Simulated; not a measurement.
# TaCd4Rh: from a guess to a relaxed structure

The task: take a trial cell of TaCd4Rh to zero force and stress.

Program: an electronic-structure code. Level of theory: DFT PBE, scalar-relativistic, plane waves, PAW. These are calculated values, not measurements.

**1. Starting point**

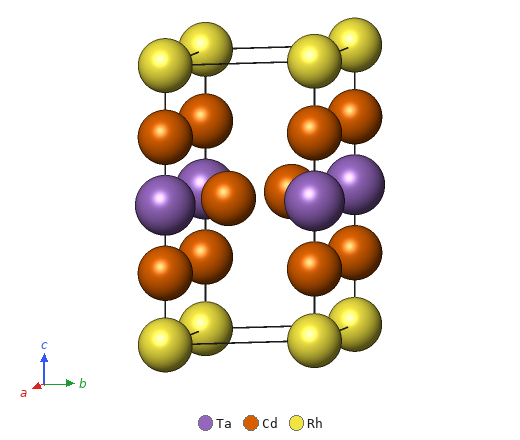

Start, viewed slightly off an axis; tantalum purple, cadmium orange, rhodium yellow. Atoms on the faces are drawn again on the opposite ones.

Coordinates:

```cif
data_structure
_symmetry_space_group_name_H-M 'P 1'
_symmetry_Int_Tables_number 1
_cell_length_a 4.3676
_cell_length_b 4.3676
_cell_length_c 7.9499
_cell_angle_alpha 90.000
_cell_angle_beta 90.000
_cell_angle_gamma 120.000
_cell_volume 131.34
loop_
_atom_site_label
_atom_site_type_symbol
_atom_site_fract_x
_atom_site_fract_y
_atom_site_fract_z
_atom_site_occupancy
Ta1 Ta 0.00000 0.00000 0.50000 1
Cd1 Cd 0.33333 0.66667 0.50000 1
Cd2 Cd 0.66667 0.33333 0.50000 1
Cd3 Cd 0.00000 0.00000 0.74330 1
Cd4 Cd 0.00000 0.00000 0.25670 1
Rh1 Rh 0.00000 0.00000 0.00000 1
```

Recipe of the guess: random cell by space group and Wyckoff sites (P6/mmm, No. 191). Its size is a rough estimate.

**2. A first look at the guess**

Input file input.yaml:

```yaml
crystal:
  lattice:
    - [4.36762961, 0.0, 0.0]
    - [-2.18381481, 3.7824782, 0.0]
    - [0.0, 0.0, 7.94988484]
  atoms:
    - { symbol: Ta, position: [0.0, 0.0, 0.5] }
    - { symbol: Cd, position: [0.33333333, 0.66666667, 0.5] }
    - { symbol: Cd, position: [0.66666667, 0.33333333, 0.5] }
    - { symbol: Cd, position: [0.0, 0.0, 0.74330295] }
    - { symbol: Cd, position: [0.0, 0.0, 0.25669705] }
    - { symbol: Rh, position: [0.0, 0.0, 0.0] }
basis:
  ecutwfc: 420
kpoints:
  mp_grid: { grid: [6, 6, 2] }
hamiltonian:
  xc: pbe
scf:
  occupations: { method: gaussian, width: 0.1 }
  lower_state_search: "off"
output:
  forces: true
  stress: true
  eigenvalues: true
```

The run is started by

```console
dft run input.yaml --threads 1 --pin off --max-ram 2560MiB --backend cpu --events-out ev --progress --plain --runs-dir out
```

The log of the run, shortened:

```text
[...]
SCF converged after 9 iterations
Free energy (F): -49325.561440 eV
[...]
E sigma→0 (E₀):  -49325.546642 eV
Entropy (-TS):   -0.029597 eV (-4.933 meV/atom)
Fermi energy:    13.756618 eV
[...]
--- Forces (eV/Å), atoms counted from 1 ---
  atom   1  Ta     0.00000000     0.00000000     0.00000000
  atom   2  Cd     0.00000000     0.00000000     0.00000000
  atom   3  Cd    -0.00000000    -0.00000000     0.00000000
  atom   4  Cd     0.00000000     0.00000000    12.80635855
  atom   5  Cd     0.00000000     0.00000000   -12.80635855
  atom   6  Rh     0.00000000    -0.00000000     0.00000000
[...]
--- Stress (GPa, compression-positive) ---
       38.621300       0.000000       0.000000
        0.000000      38.621300       0.000000
        0.000000       0.000000     175.317920
  P = ⅓ Tr σ = 84.1868 GPa (841.868 kbar)
--- Band table (eV; the first three rows and the last of 14) ---
[...]
```

It took 4.1 s on 1 thread of Intel Xeon 6975P-C (Granite Rapids), shared host; peak memory 0.44 GiB.

From the probe: pressure 84.2 GPa, largest force 12.81 eV/Å, gap on this mesh none (metal). A cheap, loose relaxation comes first.

**3. Coarse relaxation**

input.yaml: that of step 2 with these lines changed.

```diff
@@ -25 +25,6 @@
   eigenvalues: true
+relax:
+  adjacent_minimum: "off"
+  f_tol: 0.04
+  max_steps: 70
+  cell: { stress_tol: 0.4 }
```

The run is started by

```console
dft run input.yaml --threads 1 --pin off --max-ram 2560MiB --backend cpu --events-out ev --progress --plain --runs-dir out
```

The log of the run:

```text
Warning: RAYON_NUM_THREADS=1 ignored (pool sized by the plan → 1); use --threads N
Engine: dft, x86_64-unknown-linux-gnu
Pseudopotentials: kind: paw
Pseudopotential: Ta, paw, valence charge 13, recommended cutoff 420 eV (normal), Ta.paw
Pseudopotential: Cd, paw, valence charge 20, recommended cutoff 420 eV (normal), Cd.paw
Pseudopotential: Rh, paw, valence charge 17, recommended cutoff 420 eV (normal), Rh.paw
Functional definition: PBE
  parameter kappa = 0.804
  parameter beta = 0.06672455060314922
  exchange = pbe_x(kappa = kappa, mu = beta*pi^2/3)
  correlation = pbe_c(beta = beta)
Crystal: 6 atoms, lattice volume = 131.336 Å³
Basis set: ecut = 420 eV, 2625 PW (Γ), exchange–correlation on 60×60×108 points (8 copies of the dense FFT grid, shifted against one another)
Bands: 66, of which v1, the nominal top of the filled ones, is band 55 counted from 1 (54 counted from 0)
Symmetry: 24 space group operations
Space group: P6/mmm (ITA 191), of the structure as read, at distance tolerance 5.1e-5 Å
k-points: 14 of 72
Non-local potential: Ta, projectors of the file, l = 0: 3, l = 1: 2, l = 2: 2, l = 3: 1
Non-local potential: Cd, projectors of the file, l = 0: 3, l = 1: 2, l = 2: 2, l = 3: 1
Non-local potential: Rh, projectors of the file, l = 0: 3, l = 1: 2, l = 2: 2, l = 3: 1
PAW form: soft (Blöchl's): semilocal exchange-correlation on the pseudo side does not see the compensation charge
PAW one-centre angular grid: Ta, 590 points (default); XC on 64 Gauss nodes
PAW one-centre angular grid: Cd, 590 points (default); XC on 64 Gauss nodes
PAW one-centre angular grid: Rh, 590 points (default); XC on 64 Gauss nodes
Initial density: superposition of atomic densities (neutral atoms: chi_scale 0, normalization atom), corrected by the library's trained network
Initial wavefunctions: pseudopotential atomic-orbital guess
Functional: x = pbe(κ = 0.804, μ = 0.2195149727645171), c = pbe(β = 0.06672455060314922)
SCF iter   1: F=—  HF=-49325.728869 eV  |F-HF|=—  |Δ(HF+E_count)|=         —  Δρ=3.29e-2  dr2=8.93e-1  ethr=1.77e-3  ⟨swp⟩=6.6  Hψ=3547  notcnv=0  defer=3
preconditioner: auto → LDOS  [metal: Δε(μ)=0.059 eV  Ē_g=11.515 eV  σ=0.100 eV  W_gap=0.30  n_scr=36 (ndim 8)  ℏωp=25.5 eV  f_vac=0.217  D(μ)=4.30/eV (n_scr^D=36)  β→1.0]
SCF iter   2: F=—  HF=-49325.635991 eV  |F-HF|=—  |Δ(HF+E_count)|=   9.29e-2  Δρ=2.27e-2  dr2=7.64e-1  ethr=8.12e-4  ⟨swp⟩=3.0  Hψ=1927  notcnv=0  defer=59
SCF iter   3: F=—  HF=-49325.566006 eV  |F-HF|=—  |Δ(HF+E_count)|=   7.00e-2  Δρ=4.53e-3  dr2=2.54e-2  ethr=6.95e-4  ⟨swp⟩=2.0  Hψ=1477  notcnv=0  defer=59
SCF iter   4: F=—  HF=-49325.561851 eV  |F-HF|=—  |Δ(HF+E_count)|=   4.16e-3  Δρ=1.45e-3  dr2=2.20e-3  ethr=2.31e-5  ⟨swp⟩=2.1  Hψ=1663  notcnv=0  defer=59
SCF iter   5: F=—  HF=-49325.561524 eV  |F-HF|=—  |Δ(HF+E_count)|=   3.28e-4  Δρ=4.82e-4  dr2=4.39e-4  ethr=2.00e-6  ⟨swp⟩=2.0  Hψ=1373  notcnv=0  defer=59
SCF iter   6: F=—  HF=-49325.561447 eV  |F-HF|=—  |Δ(HF+E_count)|=   7.63e-5  Δρ=1.86e-4  dr2=6.64e-5  ethr=3.99e-7  ⟨swp⟩=2.0  Hψ=1292  notcnv=0  defer=59
SCF iter   7: F=—  HF=-49325.561441 eV  |F-HF|=—  |Δ(HF+E_count)|=   6.37e-6  Δρ=7.73e-5  dr2=1.42e-5  ethr=6.03e-8  ⟨swp⟩=2.0  Hψ=1338  notcnv=0  defer=53
SCF iter   8: F=—  HF=-49325.561440 eV  |F-HF|=—  |Δ(HF+E_count)|=   6.57e-7  Δρ=2.51e-5  dr2=1.46e-6  ethr=1.29e-8  ⟨swp⟩=1.9  Hψ=1041  notcnv=0  defer=53
SCF iter   9: F=-49325.561440 eV  HF=-49325.561440 eV  |F-HF|=7.31e-8  |Δ(HF+E_count)|=   1.27e-8  Δρ=5.08e-6  dr2=9.52e-8  ethr=9.09e-11  ⟨swp⟩=10.4  Hψ=4378  notcnv=0
SCF 1 converged in 9 iterations: F = -49325.561440 eV  dr2 = 9.52e-8
relax step   1: F+E_penalty+E_count = -49325.56144018 eV  Δ(F+E_penalty+E_count) = +0.000e0 eV  max|allowed force component| = 1.281e1 eV/Å  Δτ_max = 0.0000 Å  P = +84.187 GPa  Ω = 131.336 Å³  (9 SCF iters, dr2 threshold 1.00e-7 eV, accepted)
[... from here on, the SCF cycles and remarks between the steps are left out ...]
relax step   2: F+E_penalty+E_count = -49333.10801725 eV  Δ(F+E_penalty+E_count) = -7.547e0 eV  max|allowed force component| = 9.652e-1 eV/Å  Δτ_max = 0.0854 Å  P = +57.458 GPa  Ω = 141.079 Å³  energy of the carried Pulay correction = -6.176e-3 eV  (10 SCF iters, dr2 threshold 6.00e-7 eV, accepted)
relax step   3: F+E_penalty+E_count = -49337.50460563 eV  Δ(F+E_penalty+E_count) = -4.397e0 eV  max|allowed force component| = 3.012e0 eV/Å  Δτ_max = 0.0238 Å  P = +39.223 GPa  Ω = 151.807 Å³  energy of the carried Pulay correction = -1.249e-2 eV  (9 SCF iters, dr2 threshold 6.00e-7 eV, accepted)
relax step   4: F+E_penalty+E_count = -49340.78145838 eV  Δ(F+E_penalty+E_count) = -3.277e0 eV  max|allowed force component| = 1.446e0 eV/Å  Δτ_max = 0.0196 Å  P = +24.902 GPa  Ω = 164.574 Å³  energy of the carried Pulay correction = -1.941e-2 eV  (11 SCF iters, dr2 threshold 6.00e-7 eV, accepted)
relax step   5: F+E_penalty+E_count = -49342.84024045 eV  Δ(F+E_penalty+E_count) = -2.059e0 eV  max|allowed force component| = 5.857e-1 eV/Å  Δτ_max = 0.0175 Å  P = +13.971 GPa  Ω = 178.333 Å³  energy of the carried Pulay correction = -2.624e-2 eV  (11 SCF iters, dr2 threshold 6.00e-7 eV, accepted)
relax step   6: F+E_penalty+E_count = -49343.88389763 eV  Δ(F+E_penalty+E_count) = -1.044e0 eV  max|allowed force component| = 1.574e-1 eV/Å  Δτ_max = 0.0150 Å  P = +4.382 GPa  Ω = 194.164 Å³  energy of the carried Pulay correction = -3.340e-2 eV  (12 SCF iters, dr2 threshold 6.00e-7 eV, accepted)
relax step   7: F+E_penalty+E_count = -49344.00500082 eV  Δ(F+E_penalty+E_count) = -1.211e-1 eV  max|allowed force component| = 3.644e-2 eV/Å  Δτ_max = 0.0067 Å  P = +0.073 GPa  Ω = 202.573 Å³  energy of the carried Pulay correction = -3.693e-2 eV  (10 SCF iters, dr2 threshold 6.00e-7 eV, accepted)
relax step   8: F+E_penalty+E_count = -49344.73649773 eV  Δ(F+E_penalty+E_count) = -7.315e-1 eV  max|allowed force component| = 2.062e-2 eV/Å  Δτ_max = 0.0000 Å  P = +5.454 GPa  Ω = 202.573 Å³  stress off target by 1.12e1 GPa  SCF on the basis re-selected at this cell (its energy is not comparable with the rows above)  (9 SCF iters)
relax step   9: F+E_penalty+E_count = -49345.07154101 eV  Δ(F+E_penalty+E_count) = -3.350e-1 eV  max|allowed force component| = 8.523e-2 eV/Å  Δτ_max = 0.0065 Å  P = +2.796 GPa  Ω = 213.086 Å³  energy of the carried Pulay correction = -2.875e-3 eV  (10 SCF iters, dr2 threshold 6.00e-7 eV, accepted)
relax step  10: F+E_penalty+E_count = -49345.26166367 eV  Δ(F+E_penalty+E_count) = -1.901e-1 eV  max|allowed force component| = 3.433e-2 eV/Å  Δτ_max = 0.0003 Å  P = +0.528 GPa  Ω = 224.272 Å³  energy of the carried Pulay correction = -6.348e-3 eV  (11 SCF iters, dr2 threshold 6.00e-7 eV, accepted)
relax step  11: F+E_penalty+E_count = -49345.26430820 eV  Δ(F+E_penalty+E_count) = -2.645e-3 eV  max|allowed force component| = 3.438e-2 eV/Å  Δτ_max = 0.0059 Å  P = -0.332 GPa  Ω = 230.301 Å³  energy of the carried Pulay correction = -8.295e-3 eV  (9 SCF iters, dr2 threshold 6.00e-7 eV, accepted)
relax step  12: F+E_penalty+E_count = -49345.26889536 eV  Δ(F+E_penalty+E_count) = -4.587e-3 eV  max|allowed force component| = 6.303e-5 eV/Å  Δτ_max = 0.0024 Å  P = -0.018 GPa  Ω = 227.832 Å³  energy of the carried Pulay correction = -7.506e-3 eV  (7 SCF iters, dr2 threshold 5.55e-7 eV, accepted)
relax step  13: F+E_penalty+E_count = -49345.27422644 eV  Δ(F+E_penalty+E_count) = -5.331e-3 eV  max|allowed force component| = 3.817e-4 eV/Å  Δτ_max = 0.0000 Å  P = -0.036 GPa  Ω = 227.832 Å³  stress off target by 1.05e-1 GPa  SCF on the basis re-selected at this cell (its energy is not comparable with the rows above)  (9 SCF iters)
basis re-selected at this cell: Δ(F+E_penalty+E_count) = -5.331e-3 eV, ΔP = -0.018 GPa vs the last step (what re-selecting the basis moved, of the pressure what is left beyond the Pulay correction that the steps carried, after the strain that the cell walked since its last selection, with what the two solves' SCF thresholds leave and, on support functions, any second-order correction that the steps lacked; it is no measure of the basis error at this ecutwfc). The dense FFT grid was sized anew with the basis: this SCF ran on 36×36×75 points, the steps before it on 36×36×72, so part of this shift can come from that change (see relax.cell in the input reference). This SCF's stress stands 1.05e-1 GPa from its target on what of the cell is left free (relax.cell.stress_tol is 4.00e-1 GPa) and its largest allowed force component is 3.82e-4 eV/Å (relax.f_tol is 4.00e-2 eV/Å): within both
SCF converged after 9 iterations
Free energy (F): -49345.274226 eV
Harris-Foulkes:  -49345.274226 eV  (|F-HF|=9.46e-11)
Internal energy: -49345.209154 eV  (E = F + TS)
E sigma→0 (E₀):  -49345.241690 eV
Entropy (-TS):   -0.065072 eV (-10.845 meV/atom)
Fermi energy:    6.125804 eV
--- Per-component energies (eV) ---
  E_band       = -2809.820471
  E_kinetic    = 2958.891321
  E_local      = -25239.068547  (includes V_loc(G=0)·N_el)
  E_nonlocal   = 502.395566
  E_hartree    = 11433.846212
  E_xc         = -1141.504333
  E_vxc        = -1360.768664  (∫ρ·V_xc dr)
  E_paw        = -28312.594101  (= ΣΔE_a)
  E_vpaw       = -2538.963865  (= ΣTr[D̂ρ^β])
  E_aug_tail   = 0.001102  (compensation charges beyond the density's cutoff)
  E_ewald      = -9547.176373
  E_smearing   = -0.065072  (= −TS)
  E_closure    = 0.000000  (closes the sum)
  Σ components = -49345.274226   (vs F -49345.274226, Δ=0.00e0)
--- Forces (eV/Å), atoms counted from 1 ---
  atom   1  Ta     0.00000000     0.00000000     0.00000000
  atom   2  Cd    -0.00000000     0.00000000     0.00000000
  atom   3  Cd     0.00000000    -0.00000000     0.00000000
  atom   4  Cd     0.00000000     0.00000000     0.00038166
  atom   5  Cd     0.00000000     0.00000000    -0.00038166
  atom   6  Rh    -0.00000000     0.00000000     0.00000000
  max |Σ_I F_I| component: 4.63e-18 eV/Å
--- Stress (GPa, compression-positive) ---
       -0.104786       0.000000       0.000000
        0.000000      -0.104786       0.000000
        0.000000       0.000000       0.100961
  P = ⅓ Tr σ = -0.0362 GPa (-0.362 kbar)
--- Band table (eV; the first three rows and the last of 14) ---
  k-point 0: bands = ["-96.7400", "-96.7337", "-95.9774", "-95.9774", "-70.2836", "-62.4041", "-57.8283", "-57.8283", "-57.7851", "-57.7851", "-57.7134", "-57.7059", "-57.0532", "-57.0527", "-57.0203", "-57.0203", "-57.0203", "-57.0203", "-38.4167", "-38.1890", "-38.1890", "-28.9489", "-28.9489", "-28.8081", "-3.3215", "-2.8943", "-2.8943", "-2.7371", "-2.7371", "-2.6902", "-2.6902", "-2.3276", "-2.3276", "-2.2738", "-2.1760", "-1.9927", "-1.8861", "-1.8861", "-1.8599", "-1.8599", "-1.7844", "-1.7844", "-1.7768", "-1.7768", "-0.5339", "2.9415", "2.9520", "4.3925", "4.3925", "4.9687", "5.6693", "5.6693", "5.6988", "5.9720", "5.9720", "6.5320", "6.5320", "6.8393", "8.8969", "9.4773", "9.4773", "10.1942", "11.2236", "11.6794", "11.9079", "11.9079"]
[... 3 lines left out ...]
--- Relaxed structure (11 steps of the walk, 11 accepted, 2 SCFs on fresh bases) ---
  F+E_penalty+E_count = -49345.27422644 eV   max|allowed force component| = 3.817e-4 eV/Å   (the final SCF, on the basis selected at the relaxed cell)
  cell:  # Å, volume = 227.8322 Å³
    - [4.931375458422056, 3.2593550110844074e-9, 0.0]
    - [-2.465687732033712, 4.270696420962954, 0.0]
    - [0.0, 0.0, 10.818034303132327]
  atoms:
    - { symbol: Ta, position: [-1.8387941174359562e-34, -3.09226632643026e-35, 0.49999999999999994] }
    - { symbol: Cd, position: [0.3333333333333333, 0.6666666666666666, 0.49999999999999994] }
    - { symbol: Cd, position: [0.6666666666666666, 0.3333333333333333, 0.49999999999999994] }
    - { symbol: Cd, position: [-8.375496370170035e-35, -1.9917134396275298e-35, 0.7596668812777488] }
    - { symbol: Cd, position: [-1.2793619581678093e-35, 6.229284079720172e-35, 0.24033311872225088] }
    - { symbol: Rh, position: [-4.916030077353452e-35, 7.961328957669254e-36, 1.2728763347132173e-19] }
```

It took 66 s on 1 thread of Intel Xeon 6975P-C (Granite Rapids), shared host; peak memory 0.58 GiB.

Step by step:

| step | energy from step 1 (eV/cell) | largest force component (eV/Å) | pressure (GPa) | volume (Å³) |
| --- | --- | --- | --- | --- |
| 1 | 0.0000 | 12.8064 | 84.19 | 131.34 |
| 2 | -7.5466 | 0.9652 | 57.46 | 141.08 |
| 3 | -11.9432 | 3.0123 | 39.22 | 151.81 |
| 4 | -15.2200 | 1.4460 | 24.90 | 164.57 |
| 5 | -17.2788 | 0.5857 | 13.97 | 178.33 |
| 6 | -18.3225 | 0.1574 | 4.38 | 194.16 |
| 7 | -18.4436 | 0.0364 | 0.07 | 202.57 |
| 8 | -19.1751 | 0.0206 | 5.45 | 202.57 |
| 9 | -19.5101 | 0.0852 | 2.80 | 213.09 |
| 10 | -19.7002 | 0.0343 | 0.53 | 224.27 |
| 11 | -19.7029 | 0.0344 | -0.33 | 230.30 |
| 12 | -19.7075 | 0.0001 | -0.02 | 227.83 |
| 13 | -19.7128 | 0.0004 | -0.04 | 227.83 |

Step 1 is the start. Steps 8, 13 each repeat the geometry before them on a plane-wave basis chosen anew, so the energy can jump there without any move.

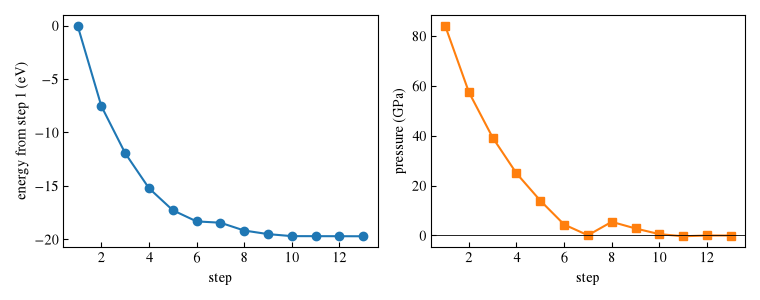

Energy and pressure along the relaxation.

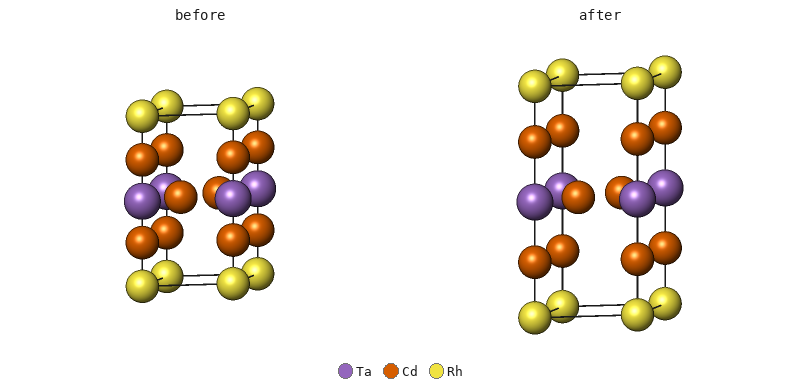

The structure before (left) and after (right) the relaxation, drawn at the same scale.

|  | before | after | change |
| --- | --- | --- | --- |
| a (Å) | 4.368 | 4.931 | +12.9 % |
| b (Å) | 4.368 | 4.931 | +12.9 % |
| c (Å) | 7.950 | 10.818 | +36.1 % |
| volume (Å³/atom) | 21.89 | 37.97 | +73.5 % |
| shortest distance (Å) | 1.934 | 2.600 | +34.4 % |
| space group (0.01 Å) | P6/mmm | P6/mmm | same |

The run keeps the 24 symmetry operations of the start, so it could not have lowered the symmetry.

**4. Spin check on a coarse mesh**

Input file input.yaml:

```yaml
crystal:
  lattice:
    - [4.9313754584, 0.0, 0.0]
    - [-2.4656877292, 4.2706964226, 0.0]
    - [0.0, 0.0, 10.8180343031]
  atoms:
    - { symbol: Ta, position: [0.0, 0.0, 0.5] }
    - { symbol: Cd, position: [0.3333333333, 0.6666666667, 0.5] }
    - { symbol: Cd, position: [0.6666666667, 0.3333333333, 0.5] }
    - { symbol: Cd, position: [0.0, 0.0, 0.7596668813] }
    - { symbol: Cd, position: [0.0, 0.0, 0.2403331187] }
    - { symbol: Rh, position: [0.0, 0.0, 0.0], spin: 1.0 }
basis:
  ecutwfc: 420
kpoints:
  mp_grid: { grid: [6, 6, 2] }
hamiltonian:
  xc: pbe
scf:
  occupations: { method: gaussian, width: 0.1 }
  lower_state_search: "off"
output:
  forces: true
  stress: true
  eigenvalues: true
  populations: true
magnetization:
  spin_polarized: true
```

The run is started by

```console
dft run input.yaml --threads 1 --pin off --max-ram 2560MiB --backend cpu --events-out ev --progress --plain --runs-dir out
```

The log of the run, shortened:

```text
[...]
SCF converged after 44 iterations
Magnetization: 1.0637 μB (55.5318 up, 54.4682 down)
Absolute magnetization: 1.5505 μB (∫|ρ↑−ρ↓|, with the PAW one-centre terms)
Spin contamination: 0.1938 ħ² per cell (⟨S²⟩ above its minimum at these occupations)
Per-site moments (μB) at R_I (Å): [(-0.10244180577763236, 1.158747657078988), (-0.002084760801478297, 1.1744415162113604), (-0.0020847608014783045, 1.1744415162113604), (-0.006601989266258179, 1.0724719179353868), (-0.006601989266258351, 1.0724719179353868), (1.0092094364071411, [...]
Free energy (F): -49345.369166 eV
[...]
E sigma→0 (E₀):  -49345.337915 eV
Entropy (-TS):   -0.062502 eV (-10.417 meV/atom)
Fermi energy:    6.207230 eV
[...]
--- Forces (eV/Å), atoms counted from 1 ---
  atom   1  Ta     0.00000000     0.00000000     0.00000000
  atom   2  Cd     0.00000000     0.00000000     0.00000000
  atom   3  Cd    -0.00000000    -0.00000000    -0.00000000
  atom   4  Cd     0.00000000     0.00000000    -0.05241607
  atom   5  Cd     0.00000000     0.00000000     0.05241607
  atom   6  Rh    -0.00000000     0.00000000     0.00000000
[...]
--- Stress (GPa, compression-positive) ---
        0.021467       0.000000      -0.000000
        0.000000       0.021467       0.000000
       -0.000000       0.000000       0.499030
  P = ⅓ Tr σ = 0.1807 GPa (1.807 kbar)
--- Band table (eV; the first three rows and the last of 28) ---
[...]
--- Löwdin populations: 6 sites ---
  site symbol       q [e]    m [muB]
     0     Ta     13.9382    -0.1683
     1     Cd     19.2040     0.0011
     2     Cd     19.2040     0.0011
     3     Cd     19.4300    -0.0051
     4     Cd     19.4300    -0.0051
     5     Rh     17.5062     1.2840
  spilling = 0.011706 (of n_electrons = 110.000000)
```

It took 40 s on 1 thread of Intel Xeon 6975P-C (Granite Rapids), shared host; peak memory 0.72 GiB.

Site by site:

| atom | moment in the atom's sphere (μB) | Löwdin electrons |
| --- | --- | --- |
| Ta1 | -0.10 | 13.94 |
| Cd2 | 0.00 | 19.20 |
| Cd3 | 0.00 | 19.20 |
| Cd4 | -0.01 | 19.43 |
| Cd5 | -0.01 | 19.43 |
| Rh6 | 1.01 | 17.51 |

The Löwdin counts miss 1.29 of the 110 electrons, which the atomic orbitals do not span, so they are no charges.

The same cell is solved with trial moments on Rh. The largest site moment that stays is 1.01 μB and the cell's total 1.06 μB. The workflow keeps spin only above 0.25 μB on a site, so spin is kept from here on.

[end of part 1 of 2]
